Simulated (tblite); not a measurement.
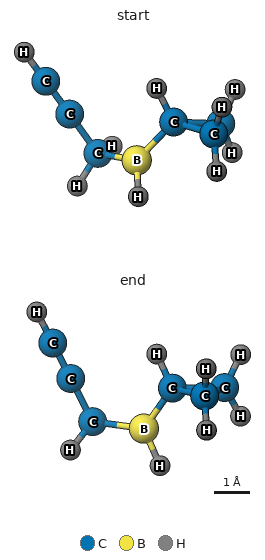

The structure of C₆H₉B before (top) and after (bottom) a relaxation, at one scale.

Style: ball-and-stick. Shown at a tilt.

Computed with GFN2-xTB geometry optimisation, gas phase (tblite). 

Q: What changed between the two?

A: After 82 geometry steps the energy has fallen by 47.7 kJ/mol. An H atom moves most after the best rigid fit: 1.22 Å. By element the largest moves are H 1.22 Å, B 0.49 Å, C 0.28 Å. Some distances before and after: B–C 1.586 → 1.539 Å, C–C 1.482 → 1.522 Å, C–H 1.118 → 1.079 Å, C–H 1.085 → 1.049 Å. Among the angles between lasting bonds that change: C–C–B 106.6° → 116.0°, C–C–H 120.9° → 113.8°, H–C–H 120.6° → 113.8°. Groups turn about B–C by about 50°, B–C by about 45°.

The GFN2-xTB geometry optimisation behind this (16 atoms in its input) took 1.2 s (wall time) on one thread of Intel Xeon at 2.5 GHz, with a peak memory of 0.18 GiB. The host was shared with other jobs.
